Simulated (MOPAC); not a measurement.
# PM6-DH2 run of CH3ClF2STi (SMILES C[S][Ti]([F])([F])[Cl]), part 2 of 2

MOPAC 23.2.5.

**3. The doublet cation: a geometry optimisation at PM6-DH2**

input.mop reads:

```
PM6-DH2 DISP CYCLES=300 GNORM=0.05 CHARGE=1 THREADS=1 AUX(PRECISION=6)
CH3ClF2STi, PM6-DH2

C     -2.221633 +1     0.896718 +1     0.339758 +1
S     -0.640398 +1     0.251465 +1    -0.145583 +1
Ti     1.330533 +1    -0.486020 +1    -0.688155 +1
F      1.411635 +1    -2.252245 +1    -0.313742 +1
F      1.611780 +1    -0.150703 +1    -2.441690 +1
Cl     3.145849 +1     0.283618 +1     0.243350 +1
H     -3.032553 +1     0.451301 +1    -0.259897 +1
H     -2.435037 +1     0.681609 +1     1.399335 +1
H     -2.268978 +1     1.989215 +1     0.203074 +1
```

Command:

```
$ mopac input.mop
```

input.out:

```text
MOPAC v23.2.5
PM6-DH2 CALCULATION RESULTS

 *  PM6-DH2    - CORRECT DISPERSION AND HYDROGEN BOND TERMS USING PM6-DH2
 *
 *
 *
 *                 CHARGE ON SYSTEM = +1
 *
 *
 *
 *  THREADS=1  - MULTI-THREADING NOT USED
 *  CYCLES=    - DO A MAXIMUM OF 300 STEPS
 *  GNORM      - EXIT WHEN GRADIENT NORM DROPS BELOW 0.050
 *  AUX        - OUTPUT AUXILIARY INFORMATION
 *  DISP       - PRINT DISPERSION AND HYDROGEN BOND ENERGIES
PM6-DH2 DISP CYCLES=300 GNORM=0.05 CHARGE=1 THREADS=1 AUX(PRECISION=6)
 CH3ClF2STi, PM6-DH2

   ATOM   CHEMICAL          X               Y               Z
  NUMBER   SYMBOL      (ANGSTROMS)     (ANGSTROMS)     (ANGSTROMS)

     1       C         -2.22163300  *   0.89671800  *   0.33975800  *
     2       S         -0.64039800  *   0.25146500  *  -0.14558300  *
     3      Ti          1.33053300  *  -0.48602000  *  -0.68815500  *
     4       F          1.41163500  *  -2.25224500  *  -0.31374200  *
     5       F          1.61178000  *  -0.15070300  *  -2.44169000  *
     6      Cl          3.14584900  *   0.28361800  *   0.24335000  *
     7       H         -3.03255300  *   0.45130100  *  -0.25989700  *
     8       H         -2.43503700  *   0.68160900  *   1.39933500  *
     9       H         -2.26897800  *   1.98921500  *   0.20307400  *

          CARTESIAN COORDINATES

    NO.       ATOM           X           Y           Z

     1         C         -2.2216      0.8967      0.3398
     2         S         -0.6404      0.2515     -0.1456
     3        Ti          1.3305     -0.4860     -0.6882
     4         F          1.4116     -2.2522     -0.3137
     5         F          1.6118     -0.1507     -2.4417
     6        Cl          3.1458      0.2836      0.2434
     7         H         -3.0326      0.4513     -0.2599
     8         H         -2.4350      0.6816      1.3993
     9         H         -2.2690      1.9892      0.2031

           Empirical Formula: C H3 S Ti F2 Cl  =     9 atoms

      MOLECULAR POINT GROUP   :   Cs

          UHF CALCULATION, NO. OF ALPHA ELECTRONS =   19
                           NO. OF BETA  ELECTRONS =   18

          Geometry optimization using EF

          *********************************************
          *                                           *
          *                 WARNING                   *
          *                                           *
          *********************************************

          Dispersion parameters missing for Titanium

          *********************************************
          *                                           *
          *              END OF WARNING               *
          *                                           *
          *********************************************

          DIAGONAL MATRIX USED AS START HESSIAN

 CYCLE:     1 TIME:   0.164 TIME LEFT:  2.00D  GRAD.:   146.604 HEAT: -43.53362
 CYCLE:     2 TIME:   0.012 TIME LEFT:  2.00D  GRAD.:   144.460 HEAT: -46.22797
 CYCLE:     3 TIME:   0.031 TIME LEFT:  2.00D  GRAD.:    63.377 HEAT: -52.79914
 CYCLE:     4 TIME:   0.020 TIME LEFT:  2.00D  GRAD.:    35.730 HEAT: -54.09198
 CYCLE:     5 TIME:   0.012 TIME LEFT:  2.00D  GRAD.:    25.292 HEAT: -54.71925
 CYCLE:     6 TIME:   0.020 TIME LEFT:  2.00D  GRAD.:    25.524 HEAT: -54.99645
 CYCLE:     7 TIME:   0.008 TIME LEFT:  2.00D  GRAD.:    11.536 HEAT: -55.32219
 CYCLE:     8 TIME:   0.016 TIME LEFT:  2.00D  GRAD.:     6.720 HEAT: -55.45619
 CYCLE:     9 TIME:   0.012 TIME LEFT:  2.00D  GRAD.:     4.830 HEAT: -55.51834
 CYCLE:    10 TIME:   0.016 TIME LEFT:  2.00D  GRAD.:     4.540 HEAT: -55.54972
 CYCLE:    11 TIME:   0.016 TIME LEFT:  2.00D  GRAD.:     4.354 HEAT: -55.57719
 CYCLE:    12 TIME:   0.012 TIME LEFT:  2.00D  GRAD.:     3.869 HEAT: -55.60466
 CYCLE:    13 TIME:   0.016 TIME LEFT:  2.00D  GRAD.:     2.686 HEAT: -55.62366
 CYCLE:    14 TIME:   0.016 TIME LEFT:  2.00D  GRAD.:     2.048 HEAT: -55.63363
 CYCLE:    15 TIME:   0.008 TIME LEFT:  2.00D  GRAD.:     2.142 HEAT: -55.64299
 CYCLE:    16 TIME:   0.012 TIME LEFT:  2.00D  GRAD.:     2.236 HEAT: -55.65447
 CYCLE:    17 TIME:   0.012 TIME LEFT:  2.00D  GRAD.:     2.217 HEAT: -55.66622
 CYCLE:    18 TIME:   0.008 TIME LEFT:  2.00D  GRAD.:     2.127 HEAT: -55.68072
 CYCLE:    19 TIME:   0.012 TIME LEFT:  2.00D  GRAD.:     1.996 HEAT: -55.69325
 CYCLE:    20 TIME:   0.008 TIME LEFT:  2.00D  GRAD.:     1.568 HEAT: -55.70239
 CYCLE:    21 TIME:   0.012 TIME LEFT:  2.00D  GRAD.:     0.909 HEAT: -55.70825
 CYCLE:    22 TIME:   0.012 TIME LEFT:  2.00D  GRAD.:     0.615 HEAT: -55.71129
 CYCLE:    23 TIME:   0.008 TIME LEFT:  2.00D  GRAD.:     0.592 HEAT: -55.71239
 CYCLE:    24 TIME:   0.012 TIME LEFT:  2.00D  GRAD.:     0.790 HEAT: -55.71342
 CYCLE:    25 TIME:   0.012 TIME LEFT:  2.00D  GRAD.:     0.809 HEAT: -55.71541
 CYCLE:    26 TIME:   0.012 TIME LEFT:  2.00D  GRAD.:     1.075 HEAT: -55.72264
 CYCLE:    27 TIME:   0.012 TIME LEFT:  2.00D  GRAD.:     1.148 HEAT: -55.72858
 CYCLE:    28 TIME:   0.012 TIME LEFT:  2.00D  GRAD.:     0.765 HEAT: -55.73317
 CYCLE:    29 TIME:   0.012 TIME LEFT:  2.00D  GRAD.:     1.843 HEAT: -55.73271
 CYCLE:    30 TIME:   0.012 TIME LEFT:  2.00D  GRAD.:     0.688 HEAT: -55.73777
 CYCLE:    31 TIME:   0.012 TIME LEFT:  2.00D  GRAD.:     0.496 HEAT: -55.74018
 CYCLE:    32 TIME:   0.012 TIME LEFT:  2.00D  GRAD.:     0.620 HEAT: -55.74345
 CYCLE:    33 TIME:   0.008 TIME LEFT:  2.00D  GRAD.:     0.647 HEAT: -55.74595
 CYCLE:    34 TIME:   0.012 TIME LEFT:  2.00D  GRAD.:     0.480 HEAT: -55.74793
 CYCLE:    35 TIME:   0.012 TIME LEFT:  2.00D  GRAD.:     0.398 HEAT: -55.74940
 CYCLE:    36 TIME:   0.016 TIME LEFT:  2.00D  GRAD.:     0.312 HEAT: -55.75095
 CYCLE:    37 TIME:   0.012 TIME LEFT:  2.00D  GRAD.:     0.196 HEAT: -55.75313
 CYCLE:    38 TIME:   0.008 TIME LEFT:  2.00D  GRAD.:     0.159 HEAT: -55.75389
 CYCLE:    39 TIME:   0.016 TIME LEFT:  2.00D  GRAD.:     1.532 HEAT: -55.74673
 CYCLE:    40 TIME:   0.012 TIME LEFT:  2.00D  GRAD.:     0.183 HEAT: -55.75589
 CYCLE:    41 TIME:   0.008 TIME LEFT:  2.00D  GRAD.:     0.208 HEAT: -55.75633
 CYCLE:    42 TIME:   0.016 TIME LEFT:  2.00D  GRAD.:     0.508 HEAT: -55.75569
 CYCLE:    43 TIME:   0.012 TIME LEFT:  2.00D  GRAD.:     0.173 HEAT: -55.75733
 CYCLE:    44 TIME:   0.012 TIME LEFT:  2.00D  GRAD.:     0.149 HEAT: -55.75797
 CYCLE:    45 TIME:   0.008 TIME LEFT:  2.00D  GRAD.:     0.148 HEAT: -55.75825
 CYCLE:    46 TIME:   0.012 TIME LEFT:  2.00D  GRAD.:     0.314 HEAT: -55.75847
 CYCLE:    47 TIME:   0.008 TIME LEFT:  2.00D  GRAD.:     0.228 HEAT: -55.75883
 CYCLE:    48 TIME:   0.012 TIME LEFT:  2.00D  GRAD.:     0.754 HEAT: -55.75454
 CYCLE:    49 TIME:   0.016 TIME LEFT:  2.00D  GRAD.:     0.127 HEAT: -55.75962
 CYCLE:    50 TIME:   0.008 TIME LEFT:  2.00D  GRAD.:     0.122 HEAT: -55.75978
 CYCLE:    51 TIME:   0.012 TIME LEFT:  2.00D  GRAD.:     0.864 HEAT: -55.75941
 CYCLE:    52 TIME:   0.012 TIME LEFT:  2.00D  GRAD.:     0.619 HEAT: -55.75888
 CYCLE:    53 TIME:   0.012 TIME LEFT:  2.00D  GRAD.:     0.488 HEAT: -55.75988
 CYCLE:    54 TIME:   0.012 TIME LEFT:  2.00D  GRAD.:     0.198 HEAT: -55.76025
 CYCLE:    55 TIME:   0.008 TIME LEFT:  2.00D  GRAD.:     0.077 HEAT: -55.76036
 CYCLE:    56 TIME:   0.012 TIME LEFT:  2.00D  GRAD.:     0.114 HEAT: -55.76045
 CYCLE:    57 TIME:   0.008 TIME LEFT:  2.00D  GRAD.:     0.112 HEAT: -55.76051
 CYCLE:    58 TIME:   0.012 TIME LEFT:  2.00D  GRAD.:     0.046 HEAT: -55.76063

     GRADIENT =  0.04588 IS LESS THAN CUTOFF =  0.05000

 -------------------------------------------------------------------------------
 PM6-DH2 DISP CYCLES=300 GNORM=0.05 CHARGE=1 THREADS=1 AUX(PRECISION=6)
 CH3ClF2STi, PM6-DH2

     GEOMETRY OPTIMISED USING EIGENVECTOR FOLLOWING (EF).
     SCF FIELD WAS ACHIEVED

                              PM6-DH2 CALCULATION

          FINAL HEAT OF FORMATION =        -55.76066 KCAL/MOL =    -233.30259 KJ/MOL

          TOTAL ENERGY            =     -36910.45880 KCAL/MOL = ELECTRONIC ENERGY + CORE-CORE REPULSION
          ENERGY OF ATOMS         =      36855.44772 KCAL/MOL
                              SUM =        -55.01108 KCAL/MOL
          DISPERSION ENERGY       =         -0.74958 KCAL/MOL
                              SUM =        -55.76066 KCAL/MOL = FINAL HEAT OF FORMATION

          TOTAL ENERGY            =      -1600.58898 EV
          ELECTRONIC ENERGY       =      -4187.80447 EV
          CORE-CORE REPULSION     =       2587.21549 EV
          COSMO AREA              =        157.47 SQUARE ANGSTROMS
          COSMO VOLUME            =        150.68 CUBIC ANGSTROMS

          GRADIENT NORM           =          0.04588          =       0.01529 PER ATOM
          IONIZATION POTENTIAL    =         14.231824 EV
          ALPHA SOMO LUMO (EV)    =        -14.232 -6.868
          BETA  SOMO LUMO (EV)    =        -15.917 -6.949
          NO. OF ALPHA ELECTRONS  =         19
          NO. OF BETA  ELECTRONS  =         18
          MOLECULAR WEIGHT        =        168.4445         POINT GROUP:  Cs

          MOLECULAR DIMENSIONS (Angstroms)

            Atom       Atom       Distance
            H     7   Cl     6     6.25348
            H     9    F     4     4.26777
            H     8    F     5     3.98002

          SCF CALCULATIONS        =         62

          WALL-CLOCK TIME         =      0.867 SECONDS
          COMPUTATION TIME        =      0.795 SECONDS

   ATOM   CHEMICAL          X               Y               Z
  NUMBER   SYMBOL      (ANGSTROMS)     (ANGSTROMS)     (ANGSTROMS)

     1       C         -2.27464229  *   0.87213860  *   0.30791682  *
     2       S         -0.65008821  *   0.31300676  *  -0.08266187  *
     3      Ti          1.52609259  *  -0.55168215  *  -0.73302754  *
     4       F          1.26611159  *  -2.25670471  *  -0.29873578  *
     5       F          1.46057424  *  -0.11604581  *  -2.45629738  *
     6      Cl          3.20239747  *   0.31728248  *   0.28171166  *
     7       H         -3.01967298  *   0.37425730  *  -0.34166961  *
     8       H         -2.52019163  *   0.64241314  *   1.36171755  *
     9       H         -2.35431063  *   1.96511131  *   0.15760538  *

                             CARTESIAN COORDINATES

   1    C       -2.274642292     0.872138598     0.307916820
   2    S       -0.650088213     0.313006763    -0.082661867
   3   Ti        1.526092593    -0.551682154    -0.733027541
   4    F        1.266111586    -2.256704708    -0.298735780
   5    F        1.460574238    -0.116045812    -2.456297376
   6   Cl        3.202397469     0.317282482     0.281711662
   7    H       -3.019672983     0.374257304    -0.341669607
   8    H       -2.520191634     0.642413137     1.361717550
   9    H       -2.354310634     1.965111311     0.157605381

           Empirical Formula: C H3 S Ti F2 Cl  =     9 atoms

      MOLECULAR POINT GROUP   :   Cs

          ALPHA EIGENVALUES
 -44.89062 -43.97418 -37.11828 -30.45829 -28.22322 -20.57805 -20.32456 -19.95029
 -19.61265 -19.49917 -19.10752 -18.94095 -18.87948 -17.47957 -16.93019 -16.88069
 -16.44034 -14.26336 -14.23182  -6.86850  -6.05337  -5.96523  -5.70115  -4.88848
  -4.85064  -2.72118  -0.61072   0.68643   0.84769   0.89718   0.90716   1.59311
  11.62651  11.62659  12.72722  12.74028  14.75035  82.62939  82.77618  82.87537
  83.27725  83.28235

           BETA EIGENVALUES
 -44.85882 -43.93432 -31.47892 -30.35894 -25.58714 -20.59726 -20.34855 -19.89998
 -19.62845 -19.44198 -19.06283 -18.62838 -18.62121 -17.43176 -16.88717 -16.74574
 -16.42378 -15.91680  -6.94898  -6.83556  -6.72776  -5.63687  -5.26049  -5.05600
  -4.75709  -4.71182  -1.53283  -0.52139   0.74150   0.94785   0.96472   1.05940
   1.64736  10.29771  10.29777  11.89765  11.91909  82.63567  82.80081  82.87180
  83.30695  83.30946

              NET ATOMIC CHARGES AND DIPOLE CONTRIBUTIONS

  ATOM NO.   TYPE          CHARGE      No. of ELECS.   s-Pop       p-Pop       d-Pop
    1          C          -0.349871        4.3499     1.09848     3.25139
    2          S           0.110005        5.8900     1.84311     3.12096     0.92592
    3         Ti           1.491188        2.5088     0.01593     0.52816     1.96473
    4          F          -0.369547        7.3695     1.92774     5.44180
    5          F          -0.369823        7.3698     1.92775     5.44207
    6         Cl          -0.096213        7.0962     1.99193     5.10294     0.00134
    7          H           0.195717        0.8043     0.80428
    8          H           0.194337        0.8057     0.80566
    9          H           0.194209        0.8058     0.80579
 DIPOLE           X         Y         Z       TOTAL
 POINT-CHG.    -4.498     2.646     2.194     5.661
 HYBRID        -1.026    -0.061    -0.157     1.040
 SUM           -5.524     2.585     2.037     6.430

          ATOMIC ORBITAL ELECTRON POPULATIONS

     Atom    s        px        py        pz      x^2-y^2     xz        z^2       yz        xy
    1  C   1.09848   0.92873   1.15342   1.16924
    2  S   1.84311   1.13992   0.99567   0.98538   0.38693   0.11954   0.16686   0.01265   0.23994
    3 Ti   0.01593   0.20336   0.16298   0.16183   0.39971   0.39871   0.38564   0.38455   0.39611
    4  F   1.92774   1.79177   1.83113   1.81891
    5  F   1.92775   1.79387   1.81541   1.83280
    6 Cl   1.99193   1.67393   1.71465   1.71437   0.00035   0.00026   0.00031   0.00012   0.00029
    7  H   0.80428
    8  H   0.80566
    9  H   0.80579

                    (SZ)    =    0.500000
                    (S**2)  =    1.766684

          ATOMIC ORBITAL SPIN POPULATIONS

    Atom   Total    s     px     py     pz   x^2-y^2  xz     z^2    yz     xy
         Atomic
    1  C -0.0778 -0.010 -0.063 -0.005 -0.001
    2  S  0.9360  0.051  0.154  0.804  0.848 -0.385 -0.118 -0.166 -0.012 -0.238
    3 Ti  0.0187 -0.001 -0.014  0.007  0.009  0.001  0.011  0.003  0.002  0.001
    4  F  0.0132 -0.000  0.015 -0.002  0.001
    5  F  0.0133 -0.000  0.014  0.002 -0.003
    6 Cl  0.0193  0.000 -0.005  0.013  0.011 -0.000  0.000 -0.000 -0.000  0.000
    7  H  0.0260  0.026
    8  H  0.0256  0.026
    9  H  0.0257  0.026

 *                    *
 * JOB ENDED NORMALLY *
 *                    *

 TOTAL JOB TIME:             0.88 SECONDS

 == MOPAC DONE ==
```

Wall time 0.9 s (1 thread of Intel Xeon Platinum 8259CL at 2.50GHz (Skylake/Cascade Lake), shared host).

The path in brief:

```
step  energy from the first frame kept (eV)  largest force (eV/Å)
   0                                 0.0000                4.8126
   3                                -0.4579                1.1783
   6                                -0.5112                0.3033
   9                                -0.5211                0.1172
  12                                -0.5243                0.0690
  15                                -0.5256                0.0676
  18                                -0.5273                0.0594
  21                                -0.5281                0.0184
  24                                -0.5283                0.0191
  27                                -0.5290                0.0181
  30                                -0.5293                0.0110
  33                                -0.5297                0.0137
  36                                -0.5299                0.0049
  39                                -0.5300                0.0048
  42                                -0.5301                0.0054
  45                                -0.5301                0.0074
  48                                -0.5302                0.0043
  51                                -0.5301                0.0198
  54                                -0.5302                0.0018
  57                                -0.5302                0.0008
```

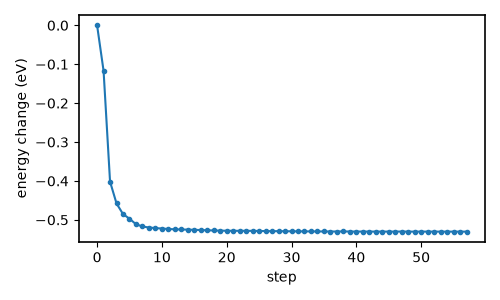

Energy along the run.

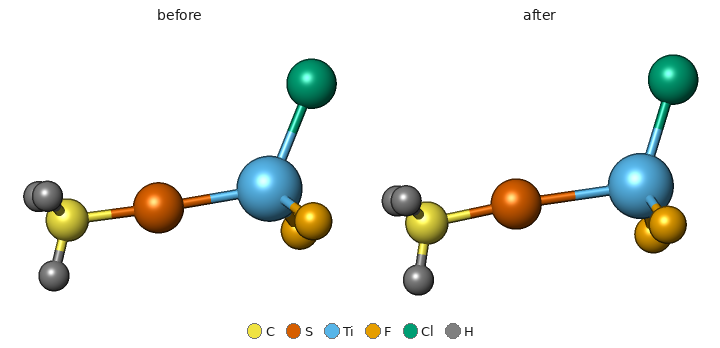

Before and after, at one scale.

After the run. Bond lengths: C1–S2 1.762 Å, S2–Ti3 2.430 Å, Ti3–F4 1.779 Å, Ti3–F5 1.779 Å, Ti3–Cl6 2.144 Å, C1–H7 1.107 Å, C1–H8 1.106 Å, C1–H9 1.106 Å. Some angles: C1–S2–Ti3 176.2°, S2–Ti3–F4 98.3°, S2–Ti3–F5 98.0°, S2–Ti3–Cl6 115.4°, F4–Ti3–F5 117.8°, F4–Ti3–Cl6 112.8°, F5–Ti3–Cl6 112.8°, S2–C1–H7 110.4°, S2–C1–H8 110.5°, S2–C1–H9 110.5°.

**4. What came out**

What follows sums up all 2 parts.

At PM6-DH2:

| quantity | value |
| --- | --- |
| run 1, PM6-DH2: total energy at the end | -59.12231 Eh |
| run 1, PM6-DH2: dipole moment | 5.47 D |
| run 1, PM6-DH2: HOMO energy | -9.93 eV |
| run 1, PM6-DH2: LUMO energy | -2.28 eV |
| run 1, PM6-DH2: HOMO–LUMO gap | 7.65 eV |
| run 1, PM6-DH2: dispersion energy | -2.87 kJ/mol |
| run 1, PM6-DH2: heat of formation | -245.1 kcal/mol |
| doublet cation: total energy at the end | -58.82056 Eh |
| doublet cation: HOMO energy (over α and β) | -14.23 eV |
| doublet cation: LUMO energy (over α and β) | -6.95 eV |
| doublet cation: dispersion energy | -3.14 kJ/mol |
| doublet cation: heat of formation | -55.8 kcal/mol |
| doublet cation: ⟨S²⟩ | 1.767 |
| adiabatic ionisation energy (to the doublet cation, no zero-point term) | 8.208 eV |

In words: The adiabatic ionisation energy (to the doublet cation, no zero-point term) is 8.21 eV (189 kcal/mol). The optimisation (run 1, PM6-DH2) took 66 steps and changed the energy by -0.581 eV. ⟨S²⟩ (doublet cation) is 1.77 where a pure doublet has 0.75: the reference is spin-contaminated. The optimisation (doublet cation) took 57 steps and changed the energy by -0.530 eV.
